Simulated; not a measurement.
**PbF2 (model cell, started as rutile): following an unstable mode**

Which phase does PbF2 (model cell, started as rutile) fall into along its unstable mode, and how much energy does it gain?

Main program and level: unnamed code; DFT PBEsol, scalar-relativistic, plane waves, PAW.

The structure was built from a prototype and need not be the compound's stable phase.

## (1) Starting point

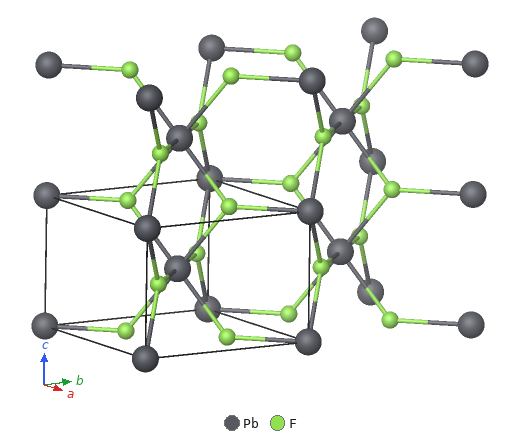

Start, viewed slightly off an axis; lead dark grey, fluorine green. 1×2×2 cells are drawn. Some periodic images of atoms are drawn too.

As a file:

```cif
data_structure
_symmetry_space_group_name_H-M 'P4_2/mnm'
_symmetry_Int_Tables_number 136
_cell_length_a 5.5956
_cell_length_b 5.5956
_cell_length_c 3.8881
_cell_angle_alpha 90.000
_cell_angle_beta 90.000
_cell_angle_gamma 90.000
_cell_volume 121.74
loop_
_atom_site_label
_atom_site_type_symbol
_atom_site_symmetry_multiplicity
_atom_site_Wyckoff_symbol
_atom_site_fract_x
_atom_site_fract_y
_atom_site_fract_z
_atom_site_occupancy
Pb1 Pb 2 a 0.00000 0.00000 0.00000 1
F1 F 4 f 0.30773 0.30773 0.00000 1
```

## (2) Response at finite wavevector

The cell comes from relaxations at this level that are not shown. The mesh has a single point along some directions, so zone-edge points there are not solved. Linear response on a 1×1×2 q mesh gives force constants as far as a supercell of that size would, and the tensors from the zone-centre run are typed in so that the long-range dipole term is interpolated apart.

The input, input.yaml:

```yaml
crystal:
  lattice:
    - [5.5955789177, 0.0, 0.0]
    - [0.0, 5.5955789177, 0.0]
    - [0.0, 0.0, 3.8880504769]
  atoms:
    - { symbol: Pb, position: [0.0, 0.0, 0.0] }
    - { symbol: Pb, position: [0.5, 0.5, 0.5] }
    - { symbol: F, position: [0.307730761, 0.307730761, 0.0] }
    - { symbol: F, position: [0.692269239, 0.692269239, 0.0] }
    - { symbol: F, position: [0.807730761, 0.192269239, 0.5] }
    - { symbol: F, position: [0.192269239, 0.807730761, 0.5] }
kpoints:
  mp_grid: { grid: [4, 4, 6] }
hamiltonian:
  xc: pbesol
scf:
  occupations: { method: fixed }
output:
  eigenvalues: true
phonons:
  method: dfpt
  qmesh: [1, 1, 2]
  temperatures: { t_max: 1000, t_step: 50 }
  qpath:
    path:
      - [[0.0, 0.0, 0.0], [0.0, 0.5, 0.0], [0.5, 0.5, 0.0], [0.0, 0.0, 0.0], [0.0, 0.0, 0.5], [0.0, 0.5, 0.5], [0.5, 0.5, 0.5], [0.0, 0.0, 0.5]]
      - [[0.0, 0.5, 0.0], [0.0, 0.5, 0.5]]
      - [[0.5, 0.5, 0.0], [0.5, 0.5, 0.5]]
    npoints: 10
  non_analytic_term:
    high_frequency_dielectric_tensor: [[3.0708, 0.0, 0.0], [0.0, 3.0708, 0.0], [0.0, 0.0, 3.2795]]
    born_effective_charges:
      - { species: Pb, tensor: [[2.8893, 0.4633, 0.0], [0.4633, 2.8893, 0.0], [0.0, 0.0, 3.5877]] }
      - { species: Pb, tensor: [[2.8893, -0.4633, 0.0], [-0.4633, 2.8893, 0.0], [0.0, 0.0, 3.5877]] }
      - { species: F, tensor: [[-1.4446, -0.9862, 0.0], [-0.9862, -1.4446, 0.0], [0.0, 0.0, -1.7939]] }
      - { species: F, tensor: [[-1.4446, -0.9862, 0.0], [-0.9862, -1.4446, 0.0], [0.0, 0.0, -1.7939]] }
      - { species: F, tensor: [[-1.4446, 0.9862, 0.0], [0.9862, -1.4446, 0.0], [0.0, 0.0, -1.7939]] }
      - { species: F, tensor: [[-1.4446, 0.9862, 0.0], [0.9862, -1.4446, 0.0], [0.0, 0.0, -1.7939]] }
    source: "zone-centre run at this cell"
```

The run is started by

```
dft run input.yaml --threads 8 --pin off --max-ram 14336MiB --backend cpu --events-out ev --progress --plain --runs-dir out
```

Numbers of over 12 decimals in the logs are rounded to 6 here.

What it wrote:

```text
Warning: phonons: the dynamical matrix that this run interpolates holds no multipole term above the dipole-dipole one, and a site of this crystal is no centre of inversion, so its interpolated transverse optical and acoustic branches and sound speeds can stay off near Gamma, and the density of states and the thermodynamics with them. What a run solves at a wave vector of phonons.qpoints, Gamma apart, where the deck admits one, is free of this, and under fd what a larger phonons.supercell samples
Engine: dft, aarch64-unknown-linux-gnu
Pseudopotentials: kind: paw
Pseudopotential: Pb, paw, valence charge 14, recommended cutoff 420 eV (normal), Pb.paw
Pseudopotential: F, paw, valence charge 7, recommended cutoff 420 eV (normal), F.paw
Functional definition: PBEsol
  exchange = pbesol_x
  correlation = pbesol_c
Crystal: 6 atoms, lattice volume = 121.737 Å³
Basis set: ecut = 420 eV, 2401 PW (Γ), exchange–correlation on 80×80×60 points (8 copies of the dense FFT grid, shifted against one another)
Bands: 34, of which v1, the nominal top of the filled ones, is band 28 counted from 1 (27 counted from 0)
Symmetry: 16 space group operations
k-points: 24 of 96
Non-local potential: Pb, projectors of the file, l = 0: 2, l = 1: 2, l = 2: 2, l = 3: 2
Non-local potential: F, projectors of the file, l = 0: 2, l = 1: 2, l = 2: 1
PAW form: soft (Blöchl's): semilocal exchange-correlation on the pseudo side does not see the compensation charge
PAW frozen core: Pb, regenerated for the run's functional, and the local potential with it (the file was generated under x = pbe(κ = 0.804, μ = 0.219515), c = pbe(β = 0.066725))
PAW frozen core: F, regenerated for the run's functional, and the local potential with it (the file was generated under x = pbe(κ = 0.804, μ = 0.219515), c = pbe(β = 0.066725))
PAW one-centre angular grid: Pb, 590 points (default); XC on 64 Gauss nodes
PAW one-centre angular grid: F, 110 points (default); XC on 64 Gauss nodes
Initial density: superposition of atomic densities (neutral atoms: chi_scale 0, normalization atom), corrected by the library's trained network
Initial wavefunctions: pseudopotential atomic-orbital guess
Functional: x = pbesol(κ = 0.804, μ = 0.123457), c = pbesol(β = 0.046)
SCF iter   1: F=—  HF=-26714.058298 eV  |F-HF|=—  |Δ(HF+E_count)|=         —  Δρ=1.19e-2  dr2=1.15e-1  ethr=1.77e-3  ⟨swp⟩=5.0  Hψ=2855  notcnv=0  defer=92
preconditioner: auto → Resta (q_TF=auto, 2.397 Å⁻¹)  ε∞=3.5  [insulator: Δε(μ)=3.527 eV  Ē_g=15.775 eV  n_scr=30 (ndim 8)  ℏωp=25.2 eV  f_vac=0.219  ε∞_Penn≈3.5]
SCF iter   2: F=—  HF=-26714.032529 eV  |F-HF|=—  |Δ(HF+E_count)|=   2.58e-2  Δρ=3.54e-3  dr2=7.54e-3  ethr=2.05e-4  ⟨swp⟩=2.1  Hψ=1725  notcnv=0  defer=94
SCF iter   3: F=—  HF=-26714.030703 eV  |F-HF|=—  |Δ(HF+E_count)|=   1.83e-3  Δρ=6.57e-4  dr2=3.62e-4  ethr=1.35e-5  ⟨swp⟩=2.0  Hψ=1306  notcnv=0  defer=95
SCF iter   4: F=—  HF=-26714.030809 eV  |F-HF|=—  |Δ(HF+E_count)|=   1.06e-4  Δρ=1.14e-4  dr2=1.78e-5  ethr=6.46e-7  ⟨swp⟩=2.0  Hψ=1400  notcnv=0  defer=95
SCF iter   5: F=—  HF=-26714.030824 eV  |F-HF|=—  |Δ(HF+E_count)|=   1.54e-5  Δρ=2.35e-5  dr2=8.53e-7  ethr=3.17e-8  ⟨swp⟩=2.0  Hψ=1111  notcnv=0  defer=52
SCF iter   6: F=—  HF=-26714.030824 eV  |F-HF|=—  |Δ(HF+E_count)|=   1.37e-7  Δρ=8.31e-6  dr2=1.20e-7  ethr=1.52e-9  ⟨swp⟩=3.0  Hψ=1344  notcnv=0  defer=41
SCF iter   7: F=—  HF=-26714.030824 eV  |F-HF|=—  |Δ(HF+E_count)|=   2.71e-7  Δρ=2.00e-6  dr2=5.31e-9  ethr=2.14e-10  ⟨swp⟩=2.0  Hψ=1104  notcnv=0  defer=41
SCF iter   8: F=—  HF=-26714.030824 eV  |F-HF|=—  |Δ(HF+E_count)|=   1.53e-8  Δρ=4.80e-7  dr2=3.13e-10  ethr=9.47e-12  ⟨swp⟩=2.0  Hψ=1391  notcnv=0  defer=41
SCF iter   9: F=—  HF=-26714.030824 eV  |F-HF|=—  |Δ(HF+E_count)|=  2.76e-10  Δρ=7.95e-8  dr2=1.14e-11  ethr=1.00e-12  ⟨swp⟩=2.0  Hψ=1336  notcnv=0  defer=41
SCF iter  10: F=-26714.030824 eV  HF=-26714.030824 eV  |F-HF|=3.64e-12  |Δ(HF+E_count)|=  2.55e-11  Δρ=2.09e-8  dr2=6.78e-13  ethr=1.00e-12  ⟨swp⟩=11.2  Hψ=4509  notcnv=0
SCF 1 converged in 10 iterations: F = -26714.030824 eV  dr2 = 6.78e-13
  greatest PAW one-centre occupation: 0.985 electrons in one spin orbital (limit 2), on the Pb atom at site 0 (counted from 0), in its partial waves of l = 2
NSCF: frozen V_eff on 24 k-points
NSCF: frozen V_eff on 40 k-points
DFPT response loops at q = (0, 0, 0) (fractional): preconditioner auto → none (the input reference at scf.mixing.eps_inf says where Resta's filter doesn't serve); β = 0.50; Broyden in place of MSR1
NSCF: frozen V_eff on 80 k-points
DFPT response loops at q = (0, 0, -0.5) (fractional): mixed as the last ones told, above
SCF converged after 10 iterations
Free energy (F): -26714.030824 eV
Harris-Foulkes:  -26714.030824 eV  (|F-HF|=3.64e-12)
Internal energy: -26714.030824 eV  (E = F + TS)
E sigma→0 (E₀):  -26714.030824 eV
Fermi energy:    3.753022 eV
--- Per-component energies (eV) ---
  E_band       = -349.841249
  E_kinetic    = 1394.211763
  E_local      = -5115.197454  (includes V_loc(G=0)·N_el)
  E_nonlocal   = 999.885371
  E_hartree    = 1980.674279
  E_xc         = -753.409656
  E_vxc        = -671.313741  (∫ρ·V_xc dr)
  E_paw        = -21276.977511  (= ΣΔE_a)
  E_vpaw       = -918.783881  (= ΣTr[D̂ρ^β])
  E_aug_tail   = 0.008158  (compensation charges beyond the density's cutoff)
  E_ewald      = -3943.519778
  E_core_change = 0.294004  (= ΣΔE_core)
  E_smearing   = -0.000000  (= −TS)
  E_closure    = -0.000000  (closes the sum)
  Σ components = -26714.030824   (vs F -26714.030824, Δ=0.00e0)
--- Band table (eV; the first three rows and the last of 24) ---
  k-point 0: bands = [... 24 lower, 1.3158, 1.3158, 1.5627, 3.7050, 7.5030, 7.5030, 10.6994, 10.6994, ... 2 higher]
  k-point 1: bands = [... 24 lower, 1.3176, 1.4818, 1.5106, 3.7530, 7.9725, 7.9725, 9.8319, 10.6956, ... 2 higher]
  k-point 2: bands = [... 24 lower, 1.2741, 1.3666, 2.4597, 3.7042, 8.9481, 9.0046, 9.0046, 9.6719, ... 2 higher]
  k-point 23: bands = [... 24 lower, 1.3500, 1.3500, 2.9253, 2.9253, 9.1266, 9.1266, 9.3628, 9.3628, ... 2 higher]
--- Phonons (Γ-DFPT): 4 representative perturbations + reference (Σ response iterations 13) ---
  ASR residual: 1.997e-5 → 0.000e0 eV/Å²; symmetrization residual: 6.455e-6 eV/Å²
  ASR residual per site (eV/Å²): 1.90e-5 1.90e-5 2.00e-5 2.00e-5 2.00e-5 2.00e-5
  Γ frequencies (cm⁻¹): 0.00 0.00 0.00 39.56 45.44 45.44 48.08 72.72 114.17 114.17 115.03 151.61 161.06 161.06 221.76 221.76 292.60 371.31
--- Phonons (arbitrary-q DFPT): 2 irreducible q on the 1×1×2 mesh ---
  q = [0.0000, 0.0000, 0.0000] (star 1, of the zone-centre solve; hermiticity 2.27e-6, symmetrization 2.36e-12): -0.00 -0.00 0.00 39.56 45.44 45.44 48.08 72.72 114.17 114.17 115.03 151.61 161.06 161.06 221.76 221.76 292.60 371.31
  q = [0.0000, 0.0000, -0.5000] (star 1, 4 solved perturbations in 136 linear systems a pass and spin channel, the states on 40 of 96 k-point pairs; hermiticity 2.01e-6, symmetrization 1.01e-12): -59.57 -59.57 65.61 65.61 75.30 75.30 100.42 100.42 117.24 117.24 117.48 117.48 198.95 198.95 226.12 226.12 328.01 328.01
  sum rule: each row above includes the acoustic sum rule's correction from the zone centre's row sums; it moved no ω² by more than (0.70 cm⁻¹)²
  mesh force constants: q→R imaginary residual 0.00e0; ASR residual 1.997e-5 → 0.000e0 eV/Å²; symmetrization residual 2.665e-15 eV/Å²
  interpolated dispersion: 94 rows × 18 modes
  density of states and harmonic sums: on the 11×11×16 q-mesh, interpolated from the force constants of a 1×1×2 supercell (with the dipole–dipole term of supplied tensors)
  largest difference from the sums on the solved wave vectors: F 4.22e-1 eV, S 5.89e-4 and C_V 1.65e-4 eV/K
  zero-point energy: 0.154670 eV/cell   skipped modes (ω ≤ 0): 125, of them read as no rigid motion or as one in doubt: 122 (5.713e-1 modes/cell left out, lowest -59.57 cm⁻¹)   left out of the sums: 3.18e-2 of the cell's modes: C_V's classical limit lies that fraction below 3 k_B per atom; for a crystal, a wire or a layer, F and S can be off by more, and a phonons.interpolated_qmesh denser along its periods is the remedy for the sampling
```

Elapsed: 18 s, on 8 threads of Arm Neoverse V2, shared host; peak memory 0.97 GiB; 2.2 min of CPU time.

Numbers from this step:

```
gap on the k-mesh                                             : 3.629 eV
volume per atom                                               : 20.29 Å³
sum-rule residual before enforcement                          : 2.00e-5 eV/Å²
point group                                                   : 4/mmm
highest optical mode at the zone centre (no LO-TO term)       : 371.3 cm⁻¹
lowest optical zone-centre mode                               : 39.56 cm⁻¹
lowest mode on the q mesh (acoustic modes at Γ apart)         : -59.57 cm⁻¹
highest frequency at a solved wavevector (no LO-TO term at Γ) : 371.3 cm⁻¹
```

Frequencies (cm⁻¹) solved at each irreducible wavevector; negative means imaginary. Frequencies by wavevector, by row:

```csv
q in reciprocal lattice units,star,mode 1,mode 2,mode 3,mode 4,mode 16,mode 17,mode 18
0 0 0,1,0,0,0,39.6,221.8,292.6,371.3
0 0 -0.5,1,-59.6,-59.6,65.6,65.6,226.1,328,328
```

Symmetry leaves 2 wavevectors to solve. The lowest mode among them, the acoustic zeros apart, lies at q = (0, 0, -0.5) and is imaginary, 59.6i cm⁻¹, so the energy falls along it.

## (3) The mode frozen in, largest atomic shift 0 Å

The mode followed lies at q = (0, 0, -0.5) with frequency 59.6i cm⁻¹ and is 2-fold degenerate, the softest among the wavevectors solved. At small amplitude the distorted cell has space group no. 96 by a symmetry search on the positions. The undistorted cell that holds it gives the zero of energy on the same k mesh.

System of this step: PbF2 (model cell, started as rutile). The structure is tetragonal, space group P4_2/mnm (No. 136). Conventional cell: a = 5.596 Å, b = 5.596 Å, c = 3.888 Å, α = 90.00°, β = 90.00°, γ = 90.00°. Nearest to Pb lie 6 F at 2.44 to 2.47 Å. Nearest to F lie 3 Pb at 2.44 to 2.47 Å. Farther neighbours and most contacts between anions are not listed.

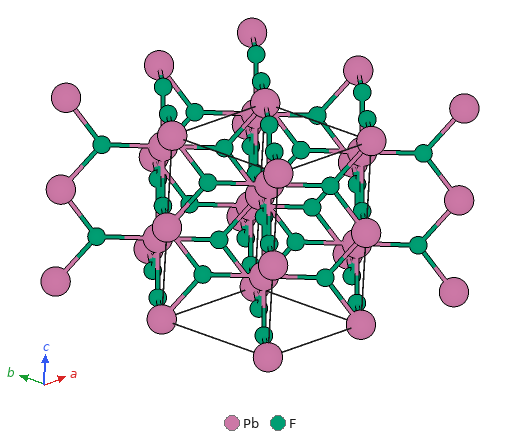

The cell of this step (lead pink, fluorine teal). 2×2×1 cells are drawn. Some periodic images of atoms are drawn too.

The input, input.yaml:

```yaml
crystal:
  lattice:
    - [5.5955789177, 0.0, 0.0]
    - [0.0, 5.5955789177, 0.0]
    - [0.0, 0.0, 7.7761009538]
  atoms:
    - { symbol: Pb, position: [0.0, 0.0, 0.0] }
    - { symbol: Pb, position: [0.0, 0.0, 0.5] }
    - { symbol: Pb, position: [0.5, 0.5, 0.25] }
    - { symbol: Pb, position: [0.5, 0.5, 0.75] }
    - { symbol: F, position: [0.307730761, 0.307730761, 0.0] }
    - { symbol: F, position: [0.307730761, 0.307730761, 0.5] }
    - { symbol: F, position: [0.692269239, 0.692269239, 0.0] }
    - { symbol: F, position: [0.692269239, 0.692269239, 0.5] }
    - { symbol: F, position: [0.807730761, 0.192269239, 0.25] }
    - { symbol: F, position: [0.807730761, 0.192269239, 0.75] }
    - { symbol: F, position: [0.192269239, 0.807730761, 0.25] }
    - { symbol: F, position: [0.192269239, 0.807730761, 0.75] }
kpoints:
  mp_grid: { grid: [4, 4, 4] }
hamiltonian:
  xc: pbesol
scf:
  occupations: { method: gaussian, width: 0.02 }
output:
  forces: true
  stress: true
  eigenvalues: true
```

What it wrote:

```text
[...]
Crystal: 12 atoms, lattice volume = 243.474 Å³
Basis set: ecut = 420 eV, 4773 PW (Γ), exchange–correlation on 80×80×108 points (8 copies of the dense FFT grid, shifted against one another)
Bands: 68, of which v1, the nominal top of the filled ones, is band 56 counted from 1 (55 counted from 0)
Symmetry: 32 space group operations
[...]
k-points: 18 of 64
[...]
k-point 0: bands = [... 52 lower, 1.5626, 3.2820, 3.2820, 3.7050, 7.5030, 7.5030, 8.8926, 8.8926, ... 5 higher]
  k-point 1: bands = [... 52 lower, 1.5332, 2.6934, 3.6398, 3.7371, 7.7771, 7.7771, 8.8504, 9.2718, ... 5 higher]
  k-point 2: bands = [... 52 lower, 1.9650, 1.9650, 3.7616, 3.7616, 8.4602, 8.4602, 8.4602, 8.4602, ... 5 higher]
  k-point 17: bands = [... 52 lower, 2.8027, 2.8027, 2.8027, 2.8027, 8.1511, 8.1511, 8.1511, 8.1511, ... 5 higher]
[key lines of the parts left out:]
SCF converged after 7 iterations
Free energy (F): -53428.061617 eV
Fermi energy:    5.571838 eV
P = ⅓ Tr σ = -0.0038 GPa (-0.038 kbar)
```

Wall time 2.1 s (8 threads); peak memory 1.1 GiB; 15 s of CPU time.

This step gave:

- pressure: -0.003758 GPa
- gap on the k-mesh: 3.620 eV
- energy from the undistorted cell: 0 meV/atom

At this level the gap is 3.62 eV on the k-mesh of the self-consistent run, which can miss the band edges.

## (4) The mode frozen in, largest atomic shift 0.32 Å

The atoms are moved along the unstable eigenvector, the largest shift by 0.32 Å, with the cell fixed.

The input, input.yaml:

```yaml
crystal:
  lattice:
    - [5.5955789177, 0.0, 0.0]
    - [0.0, 5.5955789177, 0.0]
    - [0.0, 0.0, 7.7761009538]
  atoms:
    - { symbol: Pb, position: [-0.0079427055, 0.0079427055, 0.0] }
    - { symbol: Pb, position: [0.0079427055, -0.0079427055, 0.5] }
    - { symbol: Pb, position: [0.5079427055, 0.5079427055, 0.25] }
    - { symbol: Pb, position: [0.4920572945, 0.4920572945, 0.75] }
    - { symbol: F, position: [0.3308032295, 0.2846582925, 0.0337959966] }
    - { symbol: F, position: [0.2846582925, 0.3308032295, 0.4662040034] }
    - { symbol: F, position: [0.7153417075, 0.6691967705, -0.0337959966] }
    - { symbol: F, position: [0.6691967705, 0.7153417075, 0.5337959966] }
    - { symbol: F, position: [0.7846582925, 0.1691967705, 0.2837959966] }
    - { symbol: F, position: [0.8308032295, 0.2153417075, 0.7162040034] }
    - { symbol: F, position: [0.1691967705, 0.7846582925, 0.2162040034] }
    - { symbol: F, position: [0.2153417075, 0.8308032295, 0.7837959966] }
kpoints:
  mp_grid: { grid: [4, 4, 4] }
hamiltonian:
  xc: pbesol
scf:
  occupations: { method: gaussian, width: 0.02 }
output:
  forces: true
  stress: true
  eigenvalues: true
```

What it wrote:

```text
[...]
Crystal: 12 atoms, lattice volume = 243.474 Å³
Basis set: ecut = 420 eV, 4773 PW (Γ), exchange–correlation on 80×80×108 points (8 copies of the dense FFT grid, shifted against one another)
Bands: 68, of which v1, the nominal top of the filled ones, is band 56 counted from 1 (55 counted from 0)
Symmetry: 8 space group operations
[...]
k-points: 18 of 64
[...]
k-point 0: bands = [... 52 lower, 1.5622, 3.0092, 3.0092, 3.4800, 7.6952, 7.6952, 8.7414, 8.7414, ... 5 higher]
  k-point 1: bands = [... 52 lower, 1.5347, 2.5428, 3.3352, 3.5007, 7.8726, 7.9918, 8.7758, 9.0863, ... 5 higher]
  k-point 2: bands = [... 52 lower, 1.9632, 1.9632, 3.4907, 3.4907, 8.4272, 8.4272, 8.6455, 8.6455, ... 5 higher]
  k-point 17: bands = [... 52 lower, 2.7051, 2.7051, 2.7051, 2.7051, 8.0649, 8.0649, 8.0649, 8.0649, ... 5 higher]
[key lines of the parts left out:]
SCF converged after 7 iterations
Free energy (F): -53428.110155 eV
Fermi energy:    5.403847 eV
P = ⅓ Tr σ = -0.6415 GPa (-6.415 kbar)
```

Run time: 2.6 s. Hardware: 8 threads; peak memory 0.94 GiB.

Numbers from this step:

```
pressure                         : -0.6415 GPa
gap on the k-mesh                : 3.806 eV
energy from the undistorted cell : -4.045 meV/atom
```

The energy, extrapolated to zero smearing, is -4.04 meV/atom against the undistorted cell.

The run ends at a pressure of -0.64 GPa, with forces up to 0.13 eV/Å.

## (5) Energy along the mode, all amplitudes (two of the runs are shown above)

An imaginary frequency means negative curvature, so the energy should fall and then rise again as anharmonic terms take over.

This step gave:

```
depth at the lowest point sampled  : 4.045 meV/atom
largest atomic shift at that point : 0.32 Å
```

Table of energy from the parent by largest atomic shift:

```csv
largest atomic shift (Å),energy from the parent (meV/atom)
0.000,0
0.040,-0.158
0.080,-0.611
0.140,-1.71
0.220,-3.36
0.320,-4.04
0.450,1.44
0.600,22.8
```

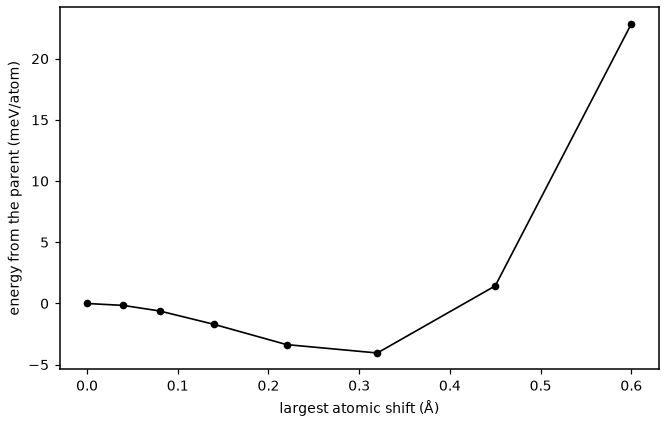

Energy from the parent, plotted against largest atomic shift.

Displacement at unit largest shift by atom:

| atom | x (Å) | y (Å) | z (Å) | size |
| --- | --- | --- | --- | --- |
| Pb1 | -0.139 | 0.139 | 0.000 | 0.197 |
| Pb2 | 0.139 | -0.139 | 0.000 | 0.197 |
| Pb3 | 0.139 | 0.139 | 0.000 | 0.197 |
| Pb4 | -0.139 | -0.139 | 0.000 | 0.197 |
| F5 | 0.403 | -0.403 | 0.821 | 0.999 |
| F6 | -0.403 | 0.403 | -0.821 | 0.999 |
| F7 | 0.403 | -0.403 | -0.821 | 0.999 |
| F8 | -0.403 | 0.403 | 0.821 | 0.999 |
| F9 | -0.403 | -0.403 | 0.821 | 0.999 |
| F10 | 0.403 | 0.403 | -0.821 | 0.999 |
| F11 | -0.403 | -0.403 | -0.821 | 0.999 |
| F12 | 0.403 | 0.403 | 0.821 | 0.999 |

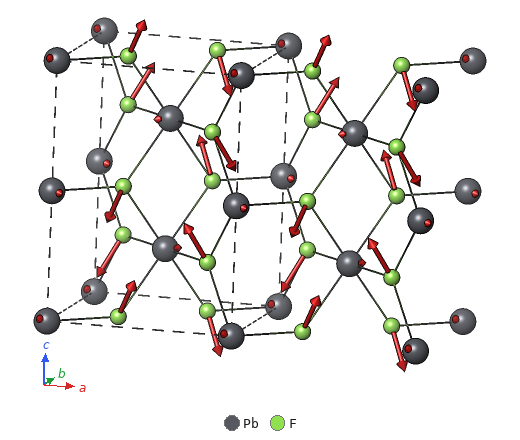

Displacement at unit largest shift as arrows, the longest 0.999 Å. 2×1×1 cells are drawn. Some periodic images of atoms are drawn too.

The lowest of the steps tried is at 0.32 Å, 4.04 meV/atom below the parent; the bottom of the well need not coincide with a step.

(Continued in part 2 of 2.)

[Logs are printed without paths, hosts, clocks, repeated set-up lines and the standing remarks that a program may print on its own settings, such as how far it seeks lower states.]

[Hosts, paths, dates, database ids (printed as entryN), source tags and the programs' standing remarks are cut or masked in the printed files.]
